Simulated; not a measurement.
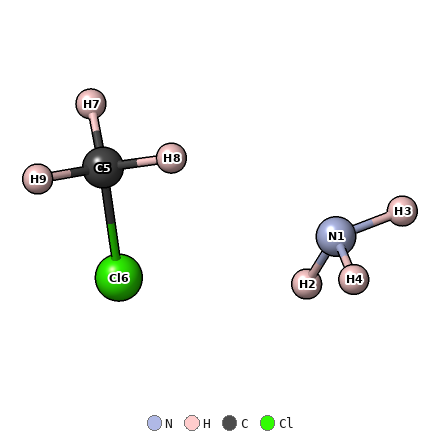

The system is the pair H₃N···CH₃Cl; the picture shows the reference structure. The turn is about an axis along (0.95, −0.32, 0.05) in the frame of the relaxed pair, normal to the line between the partners. The first coordinate is: distance Cl6···N1; the second: turn of N1, H2, H3, H4 about Cl6. Grid: 15 × 15 points. At 16 points there is no value (left out of the scan, as a rule where atoms come close). Points are written as (first, second). Energies are in eV, from the lowest grid point. Energies and slopes of some neighbouring points disagree (a jump in structure or state, or too coarse a mesh). Theory: RKS PBE-D4/def2-TZVPD.

Its coordinates:

```yaml
atoms:
  - { symbol: N, position_ang: [0.1427, 0.1323, -1.7777] }
  - { symbol: H, position_ang: [-0.1825, -0.7556, -1.3836] }
  - { symbol: H, position_ang: [-0.5812, 0.4423, -2.4303] }
  - { symbol: H, position_ang: [0.9659, -0.0860, -2.3439] }
  - { symbol: C, position_ang: [-0.0197, 0.2020, 1.6125] }
  - { symbol: Cl, position_ang: [-0.5776, -1.4822, 1.3196] }
  - { symbol: H, position_ang: [-0.8180, 0.7365, 2.1374] }
  - { symbol: H, position_ang: [0.1879, 0.6538, 0.6354] }
  - { symbol: H, position_ang: [0.8826, 0.1570, 2.2307] }
```

Range: distance Cl6···N1 from 2.996 to 5.596 Å; turn of N1, H2, H3, H4 about Cl6 from −90.0 to 90.0°.

Predict the map.

Answer. The lowest grid point is at (3.611 Å, 0.0°). Some other grid points that lie below all their computed neighbours, which need not make them true minima: (5.339 Å, 64.3°) (0.12 eV higher). The highest grid point, (3.297 Å, 77.1°), lies 15.04 eV above the lowest.

| turn of N1, H2, H3, H4 about Cl6 ↓, distance Cl6···N1 → | 2.996 | 3.060 | 3.166 | 3.297 | 3.446 | 3.611 | 3.790 | 3.981 | 4.183 | 4.396 | 4.619 | 4.851 | 5.091 | 5.339 | 5.596 |
| --- | --- | --- | --- | --- | --- | --- | --- | --- | --- | --- | --- | --- | --- | --- | --- |
| 90.0 | – | – | – | 14.79 | 9.21 | 5.55 | 3.22 | 1.79 | 0.96 | 0.51 | 0.29 | 0.19 | 0.15 | 0.14 | 0.14 |
| 77.1 | – | – | – | 15.04 | 9.87 | 6.10 | 3.56 | 1.97 | 1.04 | 0.54 | 0.29 | 0.18 | 0.14 | 0.13 | 0.13 |
| 64.3 | – | – | – | – | 13.44 | 7.62 | 4.18 | 2.22 | 1.14 | 0.57 | 0.30 | 0.18 | 0.13 | 0.12 | 0.12 |
| 51.4 | – | – | – | – | – | 8.63 | 4.66 | 2.45 | 1.25 | 0.64 | 0.34 | 0.20 | 0.14 | 0.13 | 0.13 |
| 38.6 | – | 14.56 | 10.66 | 7.54 | 5.18 | 3.39 | 2.09 | 1.22 | 0.69 | 0.38 | 0.23 | 0.16 | 0.13 | 0.12 | 0.12 |
| 25.7 | 4.06 | 3.47 | 2.67 | 1.92 | 1.30 | 0.83 | 0.51 | 0.30 | 0.19 | 0.12 | 0.10 | 0.10 | 0.10 | 0.11 | 0.12 |
| 12.9 | 0.80 | 0.66 | 0.47 | 0.30 | 0.18 | 0.10 | 0.05 | 0.04 | 0.04 | 0.05 | 0.07 | 0.08 | 0.10 | 0.11 | 0.12 |
| 0.0 | 0.18 | 0.13 | 0.07 | 0.03 | 0.00 | 0.00 | 0.01 | 0.02 | 0.04 | 0.06 | 0.08 | 0.10 | 0.11 | 0.12 | 0.13 |
| −12.9 | 0.13 | 0.10 | 0.06 | 0.04 | 0.03 | 0.03 | 0.04 | 0.06 | 0.07 | 0.09 | 0.10 | 0.11 | 0.12 | 0.13 | 0.13 |
| −25.7 | 0.19 | 0.16 | 0.12 | 0.09 | 0.08 | 0.07 | 0.08 | 0.09 | 0.10 | 0.11 | 0.12 | 0.12 | 0.13 | 0.14 | 0.14 |
| −38.6 | 0.25 | 0.21 | 0.17 | 0.13 | 0.11 | 0.11 | 0.11 | 0.11 | 0.12 | 0.12 | 0.13 | 0.13 | 0.14 | 0.14 | 0.15 |
| −51.4 | 0.28 | 0.24 | 0.20 | 0.16 | 0.14 | 0.13 | 0.13 | 0.13 | 0.13 | 0.13 | 0.14 | 0.14 | 0.15 | 0.15 | 0.15 |
| −64.3 | 0.29 | 0.26 | 0.21 | 0.18 | 0.16 | 0.14 | 0.14 | 0.14 | 0.14 | 0.14 | 0.14 | 0.15 | 0.15 | 0.15 | 0.15 |
| −77.1 | 0.28 | 0.25 | 0.21 | 0.18 | 0.16 | 0.15 | 0.14 | 0.14 | 0.14 | 0.15 | 0.15 | 0.15 | 0.15 | 0.15 | 0.16 |
| −90.0 | 0.25 | 0.23 | 0.19 | 0.17 | 0.15 | 0.14 | 0.14 | 0.14 | 0.14 | 0.15 | 0.15 | 0.15 | 0.15 | 0.16 | 0.16 |

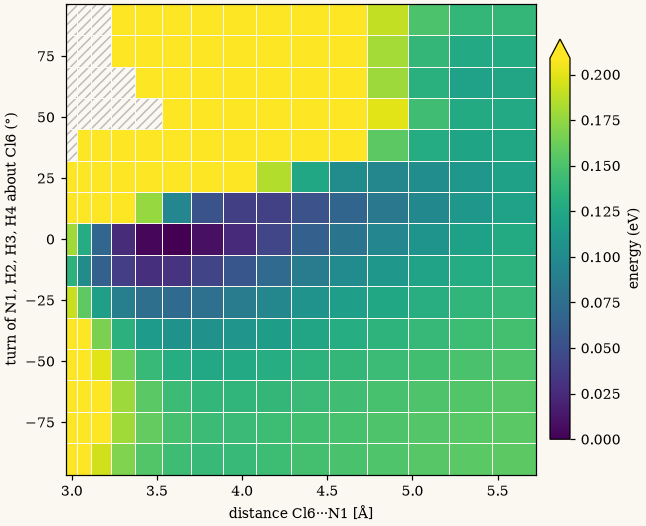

In the figure: one coloured cell a grid point, one colour for all values above the top of the scale, hatched blanks where no value was computed.

Each point was launched as `dft run input.yaml --threads 1 --pin off --max-ram 2560MiB --backend cpu --events-out ev --progress --plain --runs-dir out`. The whole map (209 points run) took 16 min on 1 thread of Arm Neoverse V2, on a shared host.
